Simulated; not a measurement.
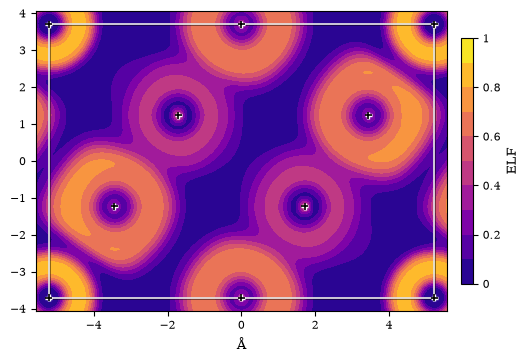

The electron localisation function on a plane through atoms (crosses mark nuclei in the plane).

The calculation used DFT, r2SCAN+rVV10, plane waves, PAW.

Candidates:
A. CaPdI$_{4}$, a = 7.38 Å, b = 7.38 Å, c = 7.96 Å, α = 90.00°, β = 90.00°, γ = 90.00°. Space group I4; a cell that goes back to a database of computed crystals (as listed there, or changed since), not necessarily the ambient phase; started from the WOF4-79 prototype, which need not be the ambient phase.
B. Rb$_{2}$MgS$_{2}$, a = 4.25 Å, b = 4.25 Å, c = 8.91 Å, α = 90.00°, β = 90.00°, γ = 120.00°. Space group P-3m1; a cell that goes back to a database of computed crystals (as listed there, or changed since), not necessarily the ambient phase; started from the Li2ZrN2-164 prototype, which need not be the ambient phase.
C. LaBi$_{2}$As$_{3}$, a = 4.28 Å, b = 4.28 Å, c = 10.44 Å, α = 90.00°, β = 90.00°, γ = 120.00°. Space group P-3m1; a cell that goes back to a database of computed crystals (as listed there, or changed since), not necessarily the ambient phase; started from the CaSm2S3-164 prototype, which need not be the ambient phase.

> Which candidate gave the map?

Candidate C: LaBi$_{2}$As$_{3}$ on the (110) plane of the conventional cell, which holds La, Bi and As. Bi–As (3.01 Å): the ELF is about 0.45 at the midpoint. La–As (3.04 Å): the ELF is about 0.25 at the midpoint.

Wall times: r2SCAN+rVV10 single point (2 runs, 6 atoms), 92 to 99 s each; r2SCAN+rVV10 relaxation (5 atoms), 4.4 min. They ran on 2 threads of AMD EPYC (Zen 3) or Intel Xeon at 2.5 GHz (Skylake/Cascade Lake). Launch command: `dft run input.yaml --threads 2 --pin off --max-ram 2211MiB --backend cpu --events-out ev --progress --plain --runs-dir out`. This isn't a like-for-like benchmark. The hosts were shared, so the times are rough. The program was a development build.
